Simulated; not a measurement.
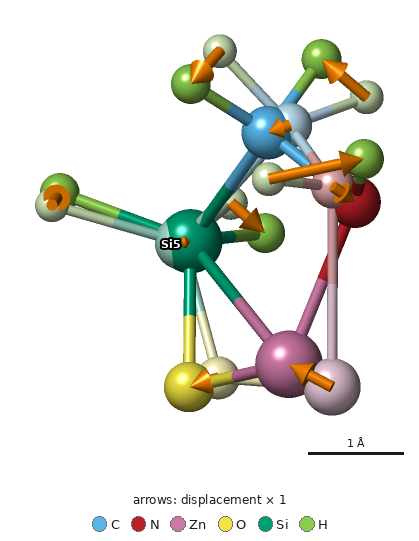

A relaxation of CH₅NOSiZn. The starting structure is drawn faded, the final one solid; orange arrows show the displacements, at their true length. The two geometries are superimposed by the best rigid fit.

Style: ball-and-stick. Shown from a free direction.

The start comes from GFN2-xTB.

The calculation used an electronic-structure code, RKS PBE0-D4/def2-TZVP.

Input
```yaml
crystal:
  periodic: [false, false, false]
  atoms:
    - {symbol: C, position_ang: [0.439780, -0.302940, 0.809030]}
    - {symbol: N, position_ang: [-0.077450, -1.518710, 0.510620]}
    - {symbol: Zn, position_ang: [-0.612910, -1.709930, -1.531770]}
    - {symbol: O, position_ang: [-0.448050, 0.347360, -1.852740]}
    - {symbol: Si, position_ang: [-0.017440, 1.171060, -0.620440]}
    - {symbol: H, position_ang: [1.522750, -0.312390, 0.768530]}
    - {symbol: H, position_ang: [0.039170, 0.188100, 1.688950]}
    - {symbol: H, position_ang: [-1.008740, -1.615180, 0.919410]}
    - {symbol: H, position_ang: [-1.102820, 1.903150, 0.028410]}
    - {symbol: H, position_ang: [1.265700, 1.849480, -0.720010]}
basis:
  gaussian: {orbitals: def2-TZVP}
hamiltonian: {xc: pbe0, dispersion: d4}
relax: {f_tol: 0.005, max_steps: 150}
```

Run as
```bash
dft run in.yaml --threads 4 --pin off --events-out ev --progress --plain --max-ram 10444MiB
```

Question: Atoms of which element are displaced furthest, and by how much?

Answer: Hydrogen: up to 1.03 Å, against 0.52 Å for zinc.

Question: What happened in the run?

Answer: The largest move after the best rigid fit is that of H8, 1.03 Å. Largest moves by element: H 1.03 Å, Zn 0.52 Å, O 0.35 Å, N 0.31 Å, C 0.24 Å, Si 0.09 Å. Some distances before and after: Zn3–Si5 3.080 → 2.657 Å, N2–Zn3 2.120 → 1.852 Å, Zn3–O4 2.089 → 1.838 Å, C1–Si5 2.104 → 1.945 Å. Bond angles that change, for instance: Zn3–N2–H8 98.4° → 122.2°, N2–Zn3–O4 92.3° → 114.2°, Zn3–O4–Si5 115.1° → 99.4°. After 18 accepted moves (21 points after the start) the energy has fallen by 25.6 kcal/mol. Largest force component: 2.1 eV/Å at the start, 0.0012 eV/Å at the end. The line search rejected the trial steps at points 5, 8, 15 of the run, counted from 0.

Cost: the PBE0-D4/def2-TZVP relaxation behind this (10 atoms in its input) took 1.8 min on 4 threads of Arm Neoverse V1. The host was shared, so the time is rough. The program was a development build.
